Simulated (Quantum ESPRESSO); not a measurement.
# Band gap under strain: 1T-CaBr₂ monolayer

Runs of 1T-CaBr₂ monolayer, by PBE in Quantum ESPRESSO; each point is a run of its own.

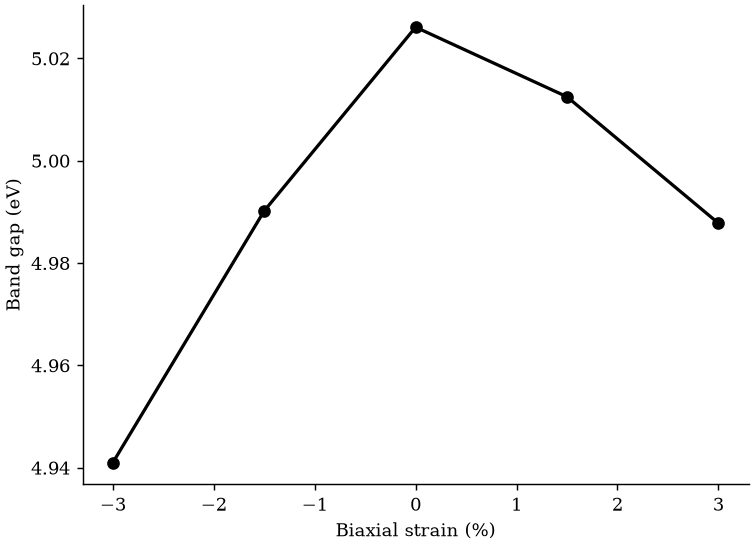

The gap is 5.03 eV in the starting cell, from which the strain counts, 4.94 eV at −3 % and 4.99 eV at +3 %. It is widest at 0 %. The gaps are taken between the mesh's k-points, so a finer mesh can make them a little smaller.

| Biaxial strain (%) | Band gap (eV) |
| --- | --- |
| −3 | 4.94 |
| −1.5 | 4.99 |
| 0 | 5.03 |
| 1.5 | 5.01 |
| 3 | 4.99 |

Values given without a source come from calculations.

Measured cost: 3.7 min on 4 MPI ranks of Arm Neoverse V2, shared host (Quantum ESPRESSO, whole script of 5 runs, PBE, CaBr2, k-mesh 12×12×1, cutoff 40 Ry).

[This study's Quantum ESPRESSO runs used version 7.5.]
